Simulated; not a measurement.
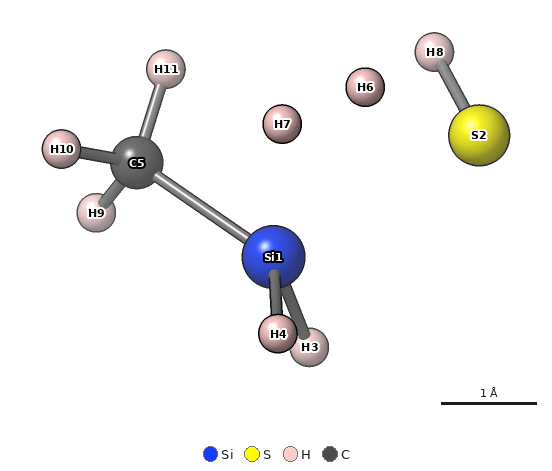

Figure 1. The starting structure (ball-and-stick view, seen at a tilt; atoms are numbered from 1 in the order of the input). Bond lengths as drawn: C–H 1.09 Å, C–Si 1.90 Å, H–S 1.32 Å and H–Si 1.46 to 1.48 Å.

# Geometry relaxation, with input and output: CH₈SSi (part 1 of 2)

- system: CH₈SSi
- method: RKS PBE/def2-SVP

The input holds or restrains some coordinates. It belongs to a series of runs on one base structure; here: pulled along the bonds that form and break, towards end A. Figures and captions count atoms from 1; the log counts them from 0 in places.

### Log
```
The last accepted step is kept in [file] (removed where the run ends without a failure and the disk answers)
Engine: dft, aarch64-unknown-linux-gnu
Functional definition: PBE
  parameter kappa = 0.804
  parameter beta = 0.06672455060314922
  exchange = pbe_x(kappa = kappa, mu = beta*pi^2/3)
  correlation = pbe_c(beta = beta)
1023 factors; their error is unknown
mean field evaluation 1: about -19854.3612 eV, gradient 5.1e1 eV
mean field evaluation 2: about -19845.1015 eV, gradient 7.2e1 eV
mean field evaluation 4: about -19860.8946 eV, gradient 6.1e0 eV
mean field evaluation 8: about -19860.9593 eV, gradient 1.6e-1 eV
mean field evaluation 16: about -19860.9593 eV, gradient 7.2e-5 eV
mean field -19860.95932326 eV, -729.8767928881 hartree, gradient 7.2e-5 eV, S^2 0.000000; 0 other end points of the search recorded, 0 dependent functions left out
the calculation of the forces begins
reference -19860.95935736 eV, -729.8767941412 hartree; 22, 22 occupied and 68, 68 virtual orbitals, 1023 factors
relax step   1: F+E_penalty+E_count = -19860.95932326 eV  Δ(F+E_penalty+E_count) = +0.000e0 eV  max|allowed force component| = 2.021e0 eV/Å  E_restraint = 25.65693399 eV  max|allowed force component, restraints' pulls added| = 3.222e1 eV/Å  Δτ_max = 0.0000 Å  (26 SCF iters, accepted)
  distance Si 0 - H 6 = 1.8789 Å
  distance H 5 - S 1 = 1.7981 Å
  distance Si 0 - S 1 = 2.5228 Å
  distance H 5 - H 6 = 0.9786 Å
these checks for a lower state are left out or cut short: starts, cluster_reference, orbital_swaps, neighbouring_geometries, increment
1023 factors; their error is unknown
mean field -19861.71053830 eV, -729.9043995314 hartree, gradient 1.9e-5 eV, S^2 0.000000; 0 other end points of the search recorded, 0 dependent functions left out
[... from here on the field's lines of each further geometry are left out, up to the last ...]
relax step   2: F+E_penalty+E_count = -19861.71053830 eV  Δ(F+E_penalty+E_count) = -7.512e-1 eV  max|allowed force component| = 2.536e0 eV/Å  E_restraint = 10.71579964 eV  max|allowed force component, restraints' pulls added| = 1.802e1 eV/Å  Δτ_max = 0.1942 Å  (33 SCF iters, accepted)
relax step   3: F+E_penalty+E_count = -19861.91807143 eV  Δ(F+E_penalty+E_count) = -2.075e-1 eV  max|allowed force component| = 4.080e0 eV/Å  E_restraint = 2.28293474 eV  max|allowed force component, restraints' pulls added| = 7.100e0 eV/Å  Δτ_max = 0.1946 Å  (31 SCF iters, accepted)
relax step   4: F+E_penalty+E_count = -19862.45018631 eV  Δ(F+E_penalty+E_count) = -5.321e-1 eV  max|allowed force component| = 3.531e0 eV/Å  E_restraint = 0.12809135 eV  max|allowed force component, restraints' pulls added| = 2.964e0 eV/Å  Δτ_max = 0.1967 Å  (27 SCF iters, accepted)
relax step   5: F+E_penalty+E_count = -19862.74546305 eV  Δ(F+E_penalty+E_count) = -2.953e-1 eV  max|allowed force component| = 2.397e0 eV/Å  E_restraint = 0.11349369 eV  max|allowed force component, restraints' pulls added| = 4.306e-1 eV/Å  Δτ_max = 0.1923 Å  (26 SCF iters, accepted)
relax step   6: F+E_penalty+E_count = -19862.76194483 eV  Δ(F+E_penalty+E_count) = -1.648e-2 eV  max|allowed force component| = 2.210e0 eV/Å  E_restraint = 0.11800074 eV  max|allowed force component, restraints' pulls added| = 4.559e-1 eV/Å  Δτ_max = 0.1999 Å  (26 SCF iters, accepted)
relax step   7: F+E_penalty+E_count = -19862.77404591 eV  Δ(F+E_penalty+E_count) = -1.210e-2 eV  max|allowed force component| = 2.101e0 eV/Å  E_restraint = 0.10266271 eV  max|allowed force component, restraints' pulls added| = 3.054e-1 eV/Å  Δτ_max = 0.1476 Å  (26 SCF iters, accepted)
relax step   8: F+E_penalty+E_count = -19862.82181052 eV  Δ(F+E_penalty+E_count) = -4.776e-2 eV  max|allowed force component| = 1.713e0 eV/Å  E_restraint = 0.13556559 eV  max|allowed force component, restraints' pulls added| = 5.903e-1 eV/Å  Δτ_max = 0.1998 Å  (27 SCF iters, accepted)
relax step   9: F+E_penalty+E_count = -19862.88688512 eV  Δ(F+E_penalty+E_count) = -6.507e-2 eV  max|allowed force component| = 4.282e-1 eV/Å  E_restraint = 0.28460694 eV  max|allowed force component, restraints' pulls added| = 3.110e0 eV/Å  Δτ_max = 0.1770 Å  (27 SCF iters, rejected (line search))
relax step  10: F+E_penalty+E_count = -19862.83610320 eV  Δ(F+E_penalty+E_count) = -1.429e-2 eV  max|allowed force component| = 1.970e0 eV/Å  E_restraint = 0.12177043 eV  max|allowed force component, restraints' pulls added| = 1.951e-1 eV/Å  Δτ_max = 0.0885 Å  (26 SCF iters, accepted)
relax step  11: F+E_penalty+E_count = -19862.85125400 eV  Δ(F+E_penalty+E_count) = -1.515e-2 eV  max|allowed force component| = 2.067e0 eV/Å  E_restraint = 0.11905866 eV  max|allowed force component, restraints' pulls added| = 1.334e-1 eV/Å  Δτ_max = 0.1000 Å  (26 SCF iters, accepted)
relax step  12: F+E_penalty+E_count = -19862.88908378 eV  Δ(F+E_penalty+E_count) = -3.783e-2 eV  max|allowed force component| = 1.789e0 eV/Å  E_restraint = 0.14882397 eV  max|allowed force component, restraints' pulls added| = 8.685e-1 eV/Å  Δτ_max = 0.1467 Å  (26 SCF iters, accepted)
relax step  13: F+E_penalty+E_count = -19862.88220839 eV  Δ(F+E_penalty+E_count) = +6.875e-3 eV  max|allowed force component| = 2.124e0 eV/Å  E_restraint = 0.12782960 eV  max|allowed force component, restraints' pulls added| = 4.607e-1 eV/Å  Δτ_max = 0.1425 Å  (27 SCF iters, accepted)
relax step  14: F+E_penalty+E_count = -19862.88908049 eV  Δ(F+E_penalty+E_count) = -6.872e-3 eV  max|allowed force component| = 2.500e0 eV/Å  E_restraint = 0.11127722 eV  max|allowed force component, restraints' pulls added| = 1.497e-1 eV/Å  Δτ_max = 0.1597 Å  (26 SCF iters, accepted)
relax step  15: F+E_penalty+E_count = -19862.93166585 eV  Δ(F+E_penalty+E_count) = -4.259e-2 eV  max|allowed force component| = 1.446e0 eV/Å  E_restraint = 0.18741450 eV  max|allowed force component, restraints' pulls added| = 1.847e0 eV/Å  Δτ_max = 0.1953 Å  (27 SCF iters, rejected (line search))
relax step  16: F+E_penalty+E_count = -19862.90074160 eV  Δ(F+E_penalty+E_count) = -1.166e-2 eV  max|allowed force component| = 2.388e0 eV/Å  E_restraint = 0.11840673 eV  max|allowed force component, restraints' pulls added| = 1.735e-1 eV/Å  Δτ_max = 0.0953 Å  (26 SCF iters, accepted)
relax step  17: F+E_penalty+E_count = -19862.93561968 eV  Δ(F+E_penalty+E_count) = -3.488e-2 eV  max|allowed force component| = 1.714e0 eV/Å  E_restraint = 0.16510721 eV  max|allowed force component, restraints' pulls added| = 1.372e0 eV/Å  Δτ_max = 0.0986 Å  (27 SCF iters, rejected (line search))
the calculation of the forces begins
reference -19862.89963824 eV, -729.9480981485 hartree; 22, 22 occupied and 68, 68 virtual orbitals, 1023 factors
relax step  18: F+E_penalty+E_count = -19862.89960410 eV  Δ(F+E_penalty+E_count) = +1.138e-3 eV  max|allowed force component| = 2.483e0 eV/Å  E_restraint = 0.11508610 eV  max|allowed force component, restraints' pulls added| = 6.766e-2 eV/Å  Δτ_max = 0.0493 Å  (26 SCF iters, accepted)
```

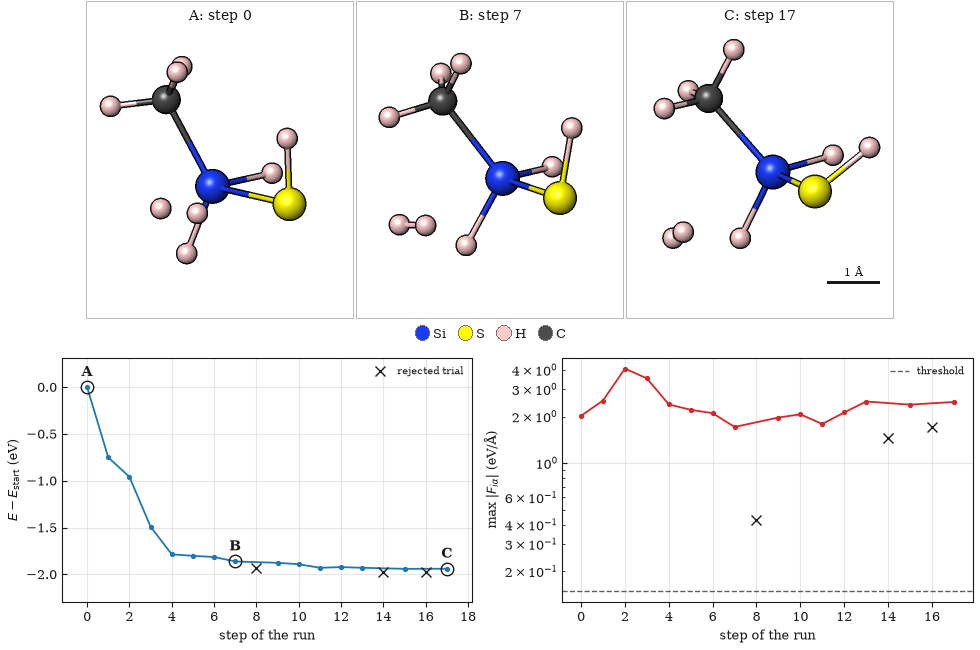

Figure 2. Frames of the restrained relaxation (ball-and-stick view, seen at a tilt) above the curves, on which the letters mark them (the first geometry is step 0 here and step 1 in the log).

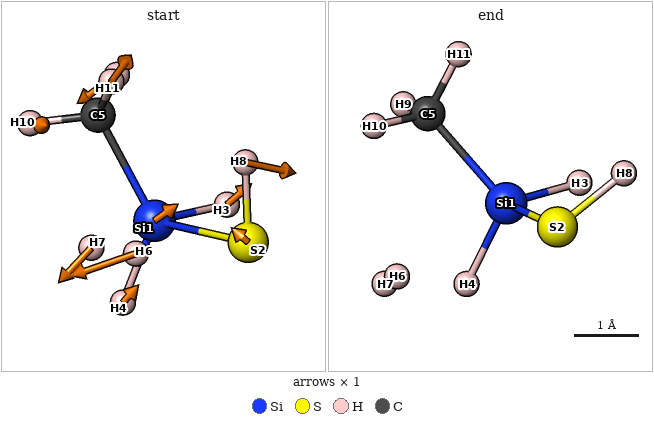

Figure 3. Before (left) and after (right) the restrained relaxation, at one scale (ball-and-stick view, seen at a tilt). The orange arrows give the displacements, at true length. The atom that moves furthest after the best rigid fit is H6 (1.11 Å). By element the largest moves are H 1.11 Å, Si 0.50 Å, S 0.38 Å, C 0.05 Å. Among the contacts that change: Si1–S2 2.523 → 2.165 Å, H6–H7 0.979 → 0.707 Å, Si1–H4 1.456 → 1.502 Å, S2–H8 1.325 → 1.364 Å. New bonds form: H6–H7 (0.98 → 0.71 Å). Among the angles that change: H4–Si1–C5 129.7° → 111.0°, S2–Si1–H3 93.0° → 107.3°, H3–Si1–C5 104.2° → 109.4°. Over 17 geometry steps the energy falls by 1.940 eV. Largest force component: 2 eV/Å at the start, 2.5 eV/Å at the end. The line search rejected the trial steps at points 8, 14, 16 (counted from 0) and went back. (Atoms are counted from 1 in the order of the input.)

```
  distance Si 0 - H 6 = 2.7269 Å
  distance H 5 - S 1 = 2.6644 Å
  distance Si 0 - S 1 = 2.1653 Å
  distance H 5 - H 6 = 0.7070 Å
1023 factors; their error is unknown
mean field -19862.89960410 eV, -729.9480968936 hartree, gradient 1.7e-5 eV, S^2 0.000000; 1 other end points of the search recorded, 0 dependent functions left out
the calculation of the forces begins
reference -19862.89963824 eV, -729.9480981485 hartree; 22, 22 occupied and 68, 68 virtual orbitals, 1023 factors
Total energy: -19862.89963824 eV, -729.9480981485 hartree
Atom 0 at    -0.531014    -0.631409     0.001681 Å, force    -0.213934    -0.055354    -0.210172 eV/Å
Atom 1 at     1.382240    -1.497761     0.528569 Å, force     0.153935    -0.175262    -0.060688 eV/Å
Atom 2 at    -1.266550    -1.646224    -0.835673 Å, force    -0.001293     0.006120     0.009640 eV/Å
Atom 3 at    -1.300190    -0.426158     1.275574 Å, force    -0.008243    -0.001605    -0.004873 eV/Å
Atom 4 at    -0.376089     0.983410    -0.963034 Å, force     0.009128     0.000633    -0.009044 eV/Å
Atom 5 at     1.179443     0.686282     2.041121 Å, force     2.483065    -0.417902    -0.014713 eV/Å
Atom 6 at     0.487877     0.831442     2.065155 Å, force    -2.409173     0.631835     0.251714 eV/Å
Atom 7 at     1.456332    -2.243812    -0.610586 Å, force    -0.002522     0.005909     0.030037 eV/Å
Atom 8 at    -1.381318     1.389455    -1.202966 Å, force     0.009994    -0.004786     0.003413 eV/Å
Atom 9 at     0.183452     1.744956    -0.384834 Å, force    -0.009710     0.004508    -0.000843 eV/Å
Atom 10 at     0.165819     0.809920    -1.915006 Å, force    -0.011247     0.005903     0.005531 eV/Å
Dipole moment:    -0.101460     0.127585    -0.244366 e Å
```

### Trajectory as extended XYZ (Å, eV, eV/Å), 18 frames, from step=1 to step=18
```
11
Properties=species:S:1:pos:R:3:forces:R:3 step=1 energy=-19860.95932
Si   -0.7398   -0.3599    0.3417    2.0208  -1.0821  -1.0084
S     1.2921   -1.8267    0.6320   -1.1999  -0.7834   0.5419
H    -1.4664   -1.3891   -0.4387   -0.4246  -0.4188  -0.3210
H    -1.4596   -0.3096    1.6058   -0.3365   0.2921   0.7573
C    -0.3982    1.0234   -0.9154   -0.3689  -0.2263   0.6987
H     1.2858   -0.1931    1.3833   -1.4390   1.2396  -0.0877
H     0.5835    0.4883    1.3712    1.2262   0.1480   0.6456
H     1.9092   -1.3707   -0.4479    0.3618   0.4458  -0.8903
H    -1.0538    0.9226   -1.7749   -0.5153  -0.2233  -0.5984
H    -0.5789    2.0009   -0.4798   -0.0553   0.7444   0.3649
H     0.6261    1.0140   -1.2773    0.7306  -0.1362  -0.1025
11
Properties=species:S:1:pos:R:3:forces:R:3 step=2 energy=-19861.71054
Si   -0.7552   -0.4723    0.2722    2.5360   0.1215   0.3915
S     1.2070   -1.9247    0.5535   -1.4387  -0.1293  -0.0755
H    -1.4829   -1.4109   -0.4553   -1.5574  -1.4898  -1.2820
H    -1.4565   -0.3103    1.6005    0.3291   0.2079  -0.1145
C    -0.4019    1.0153   -0.9094   -0.1292  -0.4539   0.7266
H     1.2507   -0.0142    1.4501    0.3798  -0.0594   0.2070
H     0.7356    0.5485    1.4717   -0.1948   1.4743   0.5757
H     1.9098   -1.3687   -0.4522    0.0853   0.2702  -0.3421
H    -1.0571    0.9214   -1.7789   -0.3621  -0.1575  -0.4003
H    -0.5795    2.0038   -0.4754   -0.0868   0.3525   0.3649
H     0.6298    1.0122   -1.2769    0.4389  -0.1366  -0.0512
11
Properties=species:S:1:pos:R:3:forces:R:3 step=3 energy=-19861.91807
Si   -0.7450   -0.6034    0.2036    2.6257   2.1357   1.7555
S     1.0850   -2.0094    0.4550   -0.6165   0.5528  -0.3866
H    -1.5307   -1.4537   -0.4937   -2.3682  -2.0444  -1.8598
H    -1.4369   -0.3088    1.5823    0.6219  -0.1737  -0.8080
C    -0.4025    1.0002   -0.8967   -0.0777  -0.7823   0.3268
H     1.2836    0.1535    1.5433    3.1252  -3.3974  -0.0978
H     0.8484    0.6586    1.5788   -2.9173   4.0800   0.5470
H     1.9052   -1.3669   -0.4495   -0.3515  -0.0700   0.2587
H    -1.0597    0.9187   -1.7796   -0.1366  -0.0848  -0.1621
H    -0.5810    2.0017   -0.4670   -0.1002  -0.0937   0.4353
H     0.6336    1.0094   -1.2766    0.1952  -0.1221  -0.0090
11
Properties=species:S:1:pos:R:3:forces:R:3 step=4 energy=-19862.45019
Si   -0.7113   -0.6576    0.1747    0.2035   1.2706   0.1432
S     0.9828   -2.0341    0.3812    0.5297   0.2664  -0.2979
H    -1.6306   -1.5077   -0.5580   -0.8643  -0.4100  -0.5057
H    -1.3902   -0.3292    1.5257    0.4905  -0.1885  -0.4763
C    -0.4000    0.9699   -0.8939    0.0210  -0.5524   0.1302
H     1.3364    0.2507    1.6179    2.4377  -3.1957  -0.3278
H     0.9379    0.7951    1.6886   -2.2915   3.5305   0.5825
H     1.8839   -1.3635   -0.4397   -0.5322  -0.1987   0.4063
H    -1.0616    0.9105   -1.7830   -0.0076  -0.0890   0.0058
H    -0.5866    1.9669   -0.4365   -0.0523  -0.3488   0.3376
H     0.6393    0.9991   -1.2771    0.0655  -0.0844   0.0021
```

Time and hardware: the PBE/def2-SVP relaxation behind this (11 atoms in its input) took 31 s of wall time on 2 threads of Arm Neoverse V1, with a peak memory of 0.12 GiB. Launch command: `dft run input.yaml --threads 2 --pin off --max-ram 3072MiB --backend cpu --events-out ev --progress --plain --runs-dir out`. The host was shared, so the time is rough. The program was a development build.
